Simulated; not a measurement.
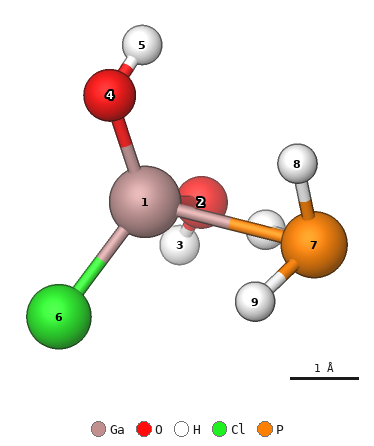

Fig. 1: The structure as given in the input (ball-and-stick view, seen at a tilt; atoms are numbered from 1 in the order of the input). Sticks mark near contacts. Bond lengths as drawn: Cl–Ga 2.15 Å, Ga–O 1.78 to 1.91 Å, Ga–P 2.66 Å, H–O 0.96 to 0.97 Å and H–P 1.42 to 1.66 Å.

Run report: GaPH5ClO2, molecular dynamics (part 1 of 4)

- system: GaPH5ClO2
- method: RKS PBE0-D4/def2-SVP

It belongs to a series of runs on one base structure; here: dynamics from the highest image of the converged band. Figures and captions count atoms from 1; the log counts them from 0 in places.

## Input
```yaml
crystal:
  periodic: [false, false, false]
  atoms:
    - { symbol: Ga, position_ang: [0.154502, 0.351905, 0.032409] }
    - { symbol: O, position_ang: [-0.275701, -0.311503, 1.765638] }
    - { symbol: H, position_ang: [-1.132652, -0.744673, 1.885874] }
    - { symbol: O, position_ang: [1.738833, -0.103326, -0.630615] }
    - { symbol: H, position_ang: [2.388648, -0.330036, 0.042949] }
    - { symbol: Cl, position_ang: [-1.533831, 0.386467, -1.295046] }
    - { symbol: P, position_ang: [0.190471, 2.575358, 1.483678] }
    - { symbol: H, position_ang: [1.50324, 2.496591, 0.935088] }
    - { symbol: H, position_ang: [-0.492598, 2.850728, 0.263029] }
    - { symbol: H, position_ang: [-0.21031, 1.020289, 1.905596] }
basis:
  gaussian: { orbitals: def2-SVP }
hamiltonian:
  xc: pbe0
  dispersion: d4
md:
  timestep: 0.5
  n_steps: 200
  ensemble: nve
  temperature: 300.0
  initial_velocities: maxwell_boltzmann
  seed: 4147
```

Launch command:
```bash
dft run input.yaml --threads 4 --pin off --max-ram 5120MiB --backend cpu --events-out ev --progress --plain --runs-dir out
```

## Log
```
Engine: dft, aarch64-unknown-linux-gnu
Functional definition: PBE0
  parameter a = 0.25
  parameter kappa = 0.804
  parameter beta = 0.06672455060314922
  exchange = (1 - a)*pbe_x(kappa = kappa, mu = beta*pi^2/3) + a*exact_x
  correlation = pbe_c(beta = beta)
1229 factors; integrals over basis functions are off by at most 4.1e-4 eV
mean field evaluation 1: about -78323.0888 eV, gradient 6.9e1 eV
mean field evaluation 2: about -78299.1399 eV, gradient 1.3e2 eV
mean field evaluation 4: about -78331.2146 eV, gradient 7.0e0 eV
mean field evaluation 8: about -78331.3073 eV, gradient 5.1e-1 eV
mean field evaluation 16: about -78331.3079 eV, gradient 2.0e-5 eV
mean field -78331.30787956 eV, -2878.6224697064 hartree, gradient 2.0e-5 eV, S^2 0.000000; 0 other end points of the search recorded, 0 dependent functions left out
the calculation of the forces begins
reference -78331.30790765 eV, -2878.6224707385 hartree; 42, 42 occupied and 79, 79 virtual orbitals, 1229 factors
md step     0: t =     0.00 fs  T =   300.0 K  F+E_penalty+E_count = -78331.54785112 eV  E_kin = 0.310224 eV  conserved = -78331.23762712 eV  (27 SCF iters)
these checks for a lower state are left out or cut short: starts, cluster_reference, orbital_swaps, neighbouring_geometries, increment
1229 factors; integrals over basis functions are off by at most 4.1e-4 eV
mean field -78331.30694600 eV, -2878.6224353985 hartree, gradient 7.1e-5 eV, S^2 0.000000; 0 other end points of the search recorded, 0 dependent functions left out
the calculation of the forces begins
reference -78331.30697407 eV, -2878.6224364304 hartree; 42, 42 occupied and 79, 79 virtual orbitals, 1229 factors
md step     1: t =     0.50 fs  T =   299.1 K  F+E_penalty+E_count = -78331.54691886 eV  E_kin = 0.309337 eV  conserved = -78331.23758191 eV  (26 SCF iters, 3 dispersion substeps)
[... from here on the SCF iterations and repeated set-up lines of each step are left out, up to the last step ...]
md step     2: t =     1.00 fs  T =   296.7 K  F+E_penalty+E_count = -78331.54428080 eV  E_kin = 0.306776 eV  conserved = -78331.23750525 eV  (26 SCF iters, 3 dispersion substeps)
md step     3: t =     1.50 fs  T =   293.6 K  F+E_penalty+E_count = -78331.54106832 eV  E_kin = 0.303648 eV  conserved = -78331.23742012 eV  (26 SCF iters, 3 dispersion substeps)
md step     4: t =     2.00 fs  T =   291.3 K  F+E_penalty+E_count = -78331.53856961 eV  E_kin = 0.301219 eV  conserved = -78331.23735041 eV  (26 SCF iters, 3 dispersion substeps)
md step     5: t =     2.50 fs  T =   290.6 K  F+E_penalty+E_count = -78331.53786042 eV  E_kin = 0.300550 eV  conserved = -78331.23731090 eV  (26 SCF iters, 3 dispersion substeps)
md step     6: t =     3.00 fs  T =   292.3 K  F+E_penalty+E_count = -78331.53958429 eV  E_kin = 0.302283 eV  conserved = -78331.23730123 eV  (26 SCF iters, 3 dispersion substeps)
md step     7: t =     3.50 fs  T =   296.5 K  F+E_penalty+E_count = -78331.54395304 eV  E_kin = 0.306641 eV  conserved = -78331.23731223 eV  (26 SCF iters, 3 dispersion substeps)
md step     8: t =     4.00 fs  T =   303.2 K  F+E_penalty+E_count = -78331.55089341 eV  E_kin = 0.313558 eV  conserved = -78331.23733567 eV  (26 SCF iters, 3 dispersion substeps)
md step     9: t =     4.50 fs  T =   312.2 K  F+E_penalty+E_count = -78331.56018749 eV  E_kin = 0.322813 eV  conserved = -78331.23737433 eV  (25 SCF iters, 3 dispersion substeps)
md step    10: t =     5.00 fs  T =   323.0 K  F+E_penalty+E_count = -78331.57145679 eV  E_kin = 0.334010 eV  conserved = -78331.23744643 eV  (26 SCF iters, 3 dispersion substeps)
md step    11: t =     5.50 fs  T =   334.9 K  F+E_penalty+E_count = -78331.58392224 eV  E_kin = 0.346340 eV  conserved = -78331.23758176 eV  (26 SCF iters, 3 dispersion substeps)
md step    12: t =     6.00 fs  T =   346.4 K  F+E_penalty+E_count = -78331.59600274 eV  E_kin = 0.358196 eV  conserved = -78331.23780649 eV  (25 SCF iters, 3 dispersion substeps)
md step    13: t =     6.50 fs  T =   354.8 K  F+E_penalty+E_count = -78331.60498900 eV  E_kin = 0.366875 eV  conserved = -78331.23811391 eV  (25 SCF iters, 3 dispersion substeps)
md step    14: t =     7.00 fs  T =   356.6 K  F+E_penalty+E_count = -78331.60722378 eV  E_kin = 0.368797 eV  conserved = -78331.23842642 eV  (25 SCF iters, 3 dispersion substeps)
md step    15: t =     7.50 fs  T =   348.8 K  F+E_penalty+E_count = -78331.59930752 eV  E_kin = 0.360730 eV  conserved = -78331.23857782 eV  (25 SCF iters, 3 dispersion substeps)
md step    16: t =     8.00 fs  T =   330.8 K  F+E_penalty+E_count = -78331.58049398 eV  E_kin = 0.342119 eV  conserved = -78331.23837451 eV  (25 SCF iters, 3 dispersion substeps)
md step    17: t =     8.50 fs  T =   307.0 K  F+E_penalty+E_count = -78331.55527711 eV  E_kin = 0.317507 eV  conserved = -78331.23776969 eV  (25 SCF iters, 3 dispersion substeps)
md step    18: t =     9.00 fs  T =   286.8 K  F+E_penalty+E_count = -78331.53365622 eV  E_kin = 0.296613 eV  conserved = -78331.23704287 eV  (26 SCF iters, 3 dispersion substeps)
md step    19: t =     9.50 fs  T =   280.5 K  F+E_penalty+E_count = -78331.52679902 eV  E_kin = 0.290098 eV  conserved = -78331.23670116 eV  (26 SCF iters, 3 dispersion substeps)
md step    20: t =    10.00 fs  T =   292.8 K  F+E_penalty+E_count = -78331.53978373 eV  E_kin = 0.302744 eV  conserved = -78331.23704018 eV  (27 SCF iters, 3 dispersion substeps)
md step    21: t =    10.50 fs  T =   318.8 K  F+E_penalty+E_count = -78331.56752092 eV  E_kin = 0.329687 eV  conserved = -78331.23783395 eV  (25 SCF iters, 3 dispersion substeps)
md step    22: t =    11.00 fs  T =   347.6 K  F+E_penalty+E_count = -78331.59799843 eV  E_kin = 0.359430 eV  conserved = -78331.23856879 eV  (26 SCF iters, 3 dispersion substeps)
md step    23: t =    11.50 fs  T =   368.3 K  F+E_penalty+E_count = -78331.61971715 eV  E_kin = 0.380823 eV  conserved = -78331.23889453 eV  (26 SCF iters, 3 dispersion substeps)
md step    24: t =    12.00 fs  T =   375.5 K  F+E_penalty+E_count = -78331.62705957 eV  E_kin = 0.388274 eV  conserved = -78331.23878530 eV  (26 SCF iters, 3 dispersion substeps)
md step    25: t =    12.50 fs  T =   370.0 K  F+E_penalty+E_count = -78331.62104967 eV  E_kin = 0.382649 eV  conserved = -78331.23840036 eV  (26 SCF iters, 3 dispersion substeps)
md step    26: t =    13.00 fs  T =   357.1 K  F+E_penalty+E_count = -78331.60720121 eV  E_kin = 0.369286 eV  conserved = -78331.23791530 eV  (26 SCF iters, 3 dispersion substeps)
md step    27: t =    13.50 fs  T =   343.7 K  F+E_penalty+E_count = -78331.59287957 eV  E_kin = 0.355428 eV  conserved = -78331.23745172 eV  (26 SCF iters, 3 dispersion substeps)
md step    28: t =    14.00 fs  T =   336.8 K  F+E_penalty+E_count = -78331.58532246 eV  E_kin = 0.348238 eV  conserved = -78331.23708400 eV  (26 SCF iters, 3 dispersion substeps)
md step    29: t =    14.50 fs  T =   341.8 K  F+E_penalty+E_count = -78331.59035134 eV  E_kin = 0.353488 eV  conserved = -78331.23686370 eV  (26 SCF iters, 3 dispersion substeps)
md step    30: t =    15.00 fs  T =   362.3 K  F+E_penalty+E_count = -78331.61146126 eV  E_kin = 0.374624 eV  conserved = -78331.23683713 eV  (26 SCF iters, 3 dispersion substeps)
md step    31: t =    15.50 fs  T =   398.4 K  F+E_penalty+E_count = -78331.64905253 eV  E_kin = 0.412003 eV  conserved = -78331.23704911 eV  (25 SCF iters, 3 dispersion substeps)
md step    32: t =    16.00 fs  T =   447.0 K  F+E_penalty+E_count = -78331.69976621 eV  E_kin = 0.462234 eV  conserved = -78331.23753224 eV  (25 SCF iters, 3 dispersion substeps)
md step    33: t =    16.50 fs  T =   500.8 K  F+E_penalty+E_count = -78331.75611384 eV  E_kin = 0.517839 eV  conserved = -78331.23827441 eV  (25 SCF iters, 3 dispersion substeps)
md step    34: t =    17.00 fs  T =   549.1 K  F+E_penalty+E_count = -78331.80692201 eV  E_kin = 0.567769 eV  conserved = -78331.23915328 eV  (24 SCF iters, 3 dispersion substeps)
md step    35: t =    17.50 fs  T =   579.9 K  F+E_penalty+E_count = -78331.83955162 eV  E_kin = 0.599695 eV  conserved = -78331.23985645 eV  (25 SCF iters, 3 dispersion substeps)
md step    36: t =    18.00 fs  T =   585.1 K  F+E_penalty+E_count = -78331.84492218 eV  E_kin = 0.605033 eV  conserved = -78331.23988915 eV  (25 SCF iters, 3 dispersion substeps)
md step    37: t =    18.50 fs  T =   566.6 K  F+E_penalty+E_count = -78331.82477997 eV  E_kin = 0.585899 eV  conserved = -78331.23888103 eV  (25 SCF iters, 3 dispersion substeps)
md step    38: t =    19.00 fs  T =   540.7 K  F+E_penalty+E_count = -78331.79630544 eV  E_kin = 0.559119 eV  conserved = -78331.23718662 eV  (25 SCF iters, 3 dispersion substeps)
md step    39: t =    19.50 fs  T =   531.6 K  F+E_penalty+E_count = -78331.78577562 eV  E_kin = 0.549733 eV  conserved = -78331.23604296 eV  (25 SCF iters, 3 dispersion substeps)
md step    40: t =    20.00 fs  T =   554.9 K  F+E_penalty+E_count = -78331.81029415 eV  E_kin = 0.573814 eV  conserved = -78331.23647980 eV  (25 SCF iters, 3 dispersion substeps)
md step    41: t =    20.50 fs  T =   604.6 K  F+E_penalty+E_count = -78331.86328506 eV  E_kin = 0.625197 eV  conserved = -78331.23808816 eV  (25 SCF iters, 3 dispersion substeps)
md step    42: t =    21.00 fs  T =   658.3 K  F+E_penalty+E_count = -78331.92023442 eV  E_kin = 0.680701 eV  conserved = -78331.23953383 eV  (27 SCF iters, 3 dispersion substeps)
md step    43: t =    21.50 fs  T =   694.2 K  F+E_penalty+E_count = -78331.95788649 eV  E_kin = 0.717898 eV  conserved = -78331.23998800 eV  (25 SCF iters, 3 dispersion substeps)
md step    44: t =    22.00 fs  T =   703.7 K  F+E_penalty+E_count = -78331.96722059 eV  E_kin = 0.727680 eV  conserved = -78331.23954043 eV  (25 SCF iters, 3 dispersion substeps)
md step    45: t =    22.50 fs  T =   691.0 K  F+E_penalty+E_count = -78331.95325679 eV  E_kin = 0.714582 eV  conserved = -78331.23867507 eV  (25 SCF iters, 3 dispersion substeps)
md step    46: t =    23.00 fs  T =   667.7 K  F+E_penalty+E_count = -78331.92828276 eV  E_kin = 0.690487 eV  conserved = -78331.23779626 eV  (25 SCF iters, 3 dispersion substeps)
md step    47: t =    23.50 fs  T =   646.4 K  F+E_penalty+E_count = -78331.90556375 eV  E_kin = 0.668452 eV  conserved = -78331.23711205 eV  (25 SCF iters, 3 dispersion substeps)
md step    48: t =    24.00 fs  T =   637.3 K  F+E_penalty+E_count = -78331.89576703 eV  E_kin = 0.659067 eV  conserved = -78331.23669962 eV  (24 SCF iters, 3 dispersion substeps)
md step    49: t =    24.50 fs  T =   646.8 K  F+E_penalty+E_count = -78331.90543531 eV  E_kin = 0.668849 eV  conserved = -78331.23658672 eV  (25 SCF iters, 3 dispersion substeps)
md step    50: t =    25.00 fs  T =   676.5 K  F+E_penalty+E_count = -78331.93636638 eV  E_kin = 0.699568 eV  conserved = -78331.23679858 eV  (26 SCF iters, 3 dispersion substeps)
md step    51: t =    25.50 fs  T =   723.2 K  F+E_penalty+E_count = -78331.98520196 eV  E_kin = 0.747840 eV  conserved = -78331.23736224 eV  (25 SCF iters, 3 dispersion substeps)
md step    52: t =    26.00 fs  T =   778.4 K  F+E_penalty+E_count = -78332.04315984 eV  E_kin = 0.804895 eV  conserved = -78331.23826461 eV  (25 SCF iters, 3 dispersion substeps)
md step    53: t =    26.50 fs  T =   829.0 K  F+E_penalty+E_count = -78332.09657787 eV  E_kin = 0.857227 eV  conserved = -78331.23935056 eV  (25 SCF iters, 3 dispersion substeps)
md step    54: t =    27.00 fs  T =   860.2 K  F+E_penalty+E_count = -78332.12975863 eV  E_kin = 0.889559 eV  conserved = -78331.24019917 eV  (25 SCF iters, 3 dispersion substeps)
md step    55: t =    27.50 fs  T =   862.2 K  F+E_penalty+E_count = -78332.13168752 eV  E_kin = 0.891533 eV  conserved = -78331.24015483 eV  (25 SCF iters, 3 dispersion substeps)
md step    56: t =    28.00 fs  T =   838.1 K  F+E_penalty+E_count = -78332.10551184 eV  E_kin = 0.866690 eV  conserved = -78331.23882175 eV  (25 SCF iters, 3 dispersion substeps)
md step    57: t =    28.50 fs  T =   808.7 K  F+E_penalty+E_count = -78332.07311083 eV  E_kin = 0.836224 eV  conserved = -78331.23688642 eV  (25 SCF iters, 3 dispersion substeps)
md step    58: t =    29.00 fs  T =   800.5 K  F+E_penalty+E_count = -78332.06383126 eV  E_kin = 0.827807 eV  conserved = -78331.23602377 eV  (25 SCF iters, 3 dispersion substeps)
md step    59: t =    29.50 fs  T =   825.2 K  F+E_penalty+E_count = -78332.09043403 eV  E_kin = 0.853313 eV  conserved = -78331.23712150 eV  (25 SCF iters, 3 dispersion substeps)
md step    60: t =    30.00 fs  T =   868.1 K  F+E_penalty+E_count = -78332.13682696 eV  E_kin = 0.897708 eV  conserved = -78331.23911930 eV  (25 SCF iters, 3 dispersion substeps)
md step    61: t =    30.50 fs  T =   901.7 K  F+E_penalty+E_count = -78332.17281467 eV  E_kin = 0.932433 eV  conserved = -78331.24038171 eV  (24 SCF iters, 3 dispersion substeps)
md step    62: t =    31.00 fs  T =   906.6 K  F+E_penalty+E_count = -78332.17779853 eV  E_kin = 0.937458 eV  conserved = -78331.24034043 eV  (25 SCF iters, 3 dispersion substeps)
md step    63: t =    31.50 fs  T =   880.9 K  F+E_penalty+E_count = -78332.15039681 eV  E_kin = 0.910966 eV  conserved = -78331.23943037 eV  (25 SCF iters, 3 dispersion substeps)
md step    64: t =    32.00 fs  T =   836.4 K  F+E_penalty+E_count = -78332.10314507 eV  E_kin = 0.864858 eV  conserved = -78331.23828691 eV  (28 SCF iters, 3 dispersion substeps)
md step    65: t =    32.50 fs  T =   788.9 K  F+E_penalty+E_count = -78332.05313762 eV  E_kin = 0.815817 eV  conserved = -78331.23732087 eV  (27 SCF iters, 3 dispersion substeps)
md step    66: t =    33.00 fs  T =   753.0 K  F+E_penalty+E_count = -78332.01537329 eV  E_kin = 0.778665 eV  conserved = -78331.23670824 eV  (25 SCF iters, 3 dispersion substeps)
md step    67: t =    33.50 fs  T =   737.9 K  F+E_penalty+E_count = -78331.99957210 eV  E_kin = 0.763070 eV  conserved = -78331.23650167 eV  (26 SCF iters, 3 dispersion substeps)
md step    68: t =    34.00 fs  T =   746.9 K  F+E_penalty+E_count = -78332.00903357 eV  E_kin = 0.772317 eV  conserved = -78331.23671673 eV  (25 SCF iters, 3 dispersion substeps)
md step    69: t =    34.50 fs  T =   776.5 K  F+E_penalty+E_count = -78332.04029916 eV  E_kin = 0.802943 eV  conserved = -78331.23735598 eV  (25 SCF iters, 3 dispersion substeps)
md step    70: t =    35.00 fs  T =   817.0 K  F+E_penalty+E_count = -78332.08325952 eV  E_kin = 0.844890 eV  conserved = -78331.23836965 eV  (27 SCF iters, 3 dispersion substeps)
md step    71: t =    35.50 fs  T =   853.7 K  F+E_penalty+E_count = -78332.12232369 eV  E_kin = 0.882773 eV  conserved = -78331.23955040 eV  (27 SCF iters, 3 dispersion substeps)
md step    72: t =    36.00 fs  T =   870.1 K  F+E_penalty+E_count = -78332.14017700 eV  E_kin = 0.899768 eV  conserved = -78331.24040918 eV  (27 SCF iters, 3 dispersion substeps)
md step    73: t =    36.50 fs  T =   856.2 K  F+E_penalty+E_count = -78332.12564860 eV  E_kin = 0.885418 eV  conserved = -78331.24023012 eV  (27 SCF iters, 3 dispersion substeps)
md step    74: t =    37.00 fs  T =   817.6 K  F+E_penalty+E_count = -78332.08412560 eV  E_kin = 0.845496 eV  conserved = -78331.23862964 eV  (25 SCF iters, 3 dispersion substeps)
md step    75: t =    37.50 fs  T =   778.8 K  F+E_penalty+E_count = -78332.04175296 eV  E_kin = 0.805297 eV  conserved = -78331.23645579 eV  (25 SCF iters, 3 dispersion substeps)
md step    76: t =    38.00 fs  T =   769.7 K  F+E_penalty+E_count = -78332.03154473 eV  E_kin = 0.795943 eV  conserved = -78331.23560148 eV  (26 SCF iters, 3 dispersion substeps)
md step    77: t =    38.50 fs  T =   801.8 K  F+E_penalty+E_count = -78332.06605211 eV  E_kin = 0.829092 eV  conserved = -78331.23695997 eV  (26 SCF iters, 3 dispersion substeps)
md step    78: t =    39.00 fs  T =   856.5 K  F+E_penalty+E_count = -78332.12496624 eV  E_kin = 0.885733 eV  conserved = -78331.23923322 eV  (25 SCF iters, 3 dispersion substeps)
md step    79: t =    39.50 fs  T =   902.0 K  F+E_penalty+E_count = -78332.17330364 eV  E_kin = 0.932696 eV  conserved = -78331.24060727 eV  (25 SCF iters, 3 dispersion substeps)
md step    80: t =    40.00 fs  T =   916.2 K  F+E_penalty+E_count = -78332.18797711 eV  E_kin = 0.947440 eV  conserved = -78331.24053717 eV  (25 SCF iters, 3 dispersion substeps)
md step    81: t =    40.50 fs  T =   897.3 K  F+E_penalty+E_count = -78332.16741539 eV  E_kin = 0.927855 eV  conserved = -78331.23956061 eV  (25 SCF iters, 3 dispersion substeps)
md step    82: t =    41.00 fs  T =   857.3 K  F+E_penalty+E_count = -78332.12485036 eV  E_kin = 0.886474 eV  conserved = -78331.23837618 eV  (25 SCF iters, 3 dispersion substeps)
md step    83: t =    41.50 fs  T =   812.8 K  F+E_penalty+E_count = -78332.07792175 eV  E_kin = 0.840519 eV  conserved = -78331.23740290 eV  (26 SCF iters, 3 dispersion substeps)
md step    84: t =    42.00 fs  T =   778.4 K  F+E_penalty+E_count = -78332.04176822 eV  E_kin = 0.804969 eV  conserved = -78331.23679945 eV  (26 SCF iters, 3 dispersion substeps)
md step    85: t =    42.50 fs  T =   763.4 K  F+E_penalty+E_count = -78332.02601032 eV  E_kin = 0.789405 eV  conserved = -78331.23660538 eV  (26 SCF iters, 3 dispersion substeps)
md step    86: t =    43.00 fs  T =   770.7 K  F+E_penalty+E_count = -78332.03378434 eV  E_kin = 0.796949 eV  conserved = -78331.23683487 eV  (29 SCF iters, 3 dispersion substeps)
md step    87: t =    43.50 fs  T =   796.8 K  F+E_penalty+E_count = -78332.06142225 eV  E_kin = 0.823922 eV  conserved = -78331.23749977 eV  (26 SCF iters, 3 dispersion substeps)
md step    88: t =    44.00 fs  T =   831.6 K  F+E_penalty+E_count = -78332.09847415 eV  E_kin = 0.859926 eV  conserved = -78331.23854772 eV  (26 SCF iters, 3 dispersion substeps)
md step    89: t =    44.50 fs  T =   860.0 K  F+E_penalty+E_count = -78332.12899903 eV  E_kin = 0.889273 eV  conserved = -78331.23972607 eV  (25 SCF iters, 3 dispersion substeps)
md step    90: t =    45.00 fs  T =   866.1 K  F+E_penalty+E_count = -78332.13607213 eV  E_kin = 0.895626 eV  conserved = -78331.24044591 eV  (25 SCF iters, 3 dispersion substeps)
md step    91: t =    45.50 fs  T =   842.4 K  F+E_penalty+E_count = -78332.11106416 eV  E_kin = 0.871140 eV  conserved = -78331.23992419 eV  (25 SCF iters, 3 dispersion substeps)
md step    92: t =    46.00 fs  T =   799.5 K  F+E_penalty+E_count = -78332.06468862 eV  E_kin = 0.826734 eV  conserved = -78331.23795509 eV  (25 SCF iters, 3 dispersion substeps)
md step    93: t =    46.50 fs  T =   766.3 K  F+E_penalty+E_count = -78332.02824337 eV  E_kin = 0.792423 eV  conserved = -78331.23582024 eV  (25 SCF iters, 3 dispersion substeps)
md step    94: t =    47.00 fs  T =   771.9 K  F+E_penalty+E_count = -78332.03372046 eV  E_kin = 0.798189 eV  conserved = -78331.23553149 eV  (25 SCF iters, 3 dispersion substeps)
md step    95: t =    47.50 fs  T =   820.0 K  F+E_penalty+E_count = -78332.08531547 eV  E_kin = 0.847898 eV  conserved = -78331.23741707 eV  (25 SCF iters, 3 dispersion substeps)
md step    96: t =    48.00 fs  T =   885.1 K  F+E_penalty+E_count = -78332.15492732 eV  E_kin = 0.915233 eV  conserved = -78331.23969432 eV  (25 SCF iters, 3 dispersion substeps)
md step    97: t =    48.50 fs  T =   934.6 K  F+E_penalty+E_count = -78332.20719957 eV  E_kin = 0.966455 eV  conserved = -78331.24074420 eV  (25 SCF iters, 3 dispersion substeps)
md step    98: t =    49.00 fs  T =   951.0 K  F+E_penalty+E_count = -78332.22380870 eV  E_kin = 0.983392 eV  conserved = -78331.24041628 eV  (25 SCF iters, 3 dispersion substeps)
md step    99: t =    49.50 fs  T =   936.2 K  F+E_penalty+E_count = -78332.20746797 eV  E_kin = 0.968097 eV  conserved = -78331.23937109 eV  (25 SCF iters, 3 dispersion substeps)
```

Time and hardware: the PBE0-D4/def2-SVP dynamics run behind this (10 atoms in its input) took 6.4 min on 4 threads of Arm Neoverse V2, with a peak memory of 0.34 GiB. The host was shared with other jobs. The program was a development build.
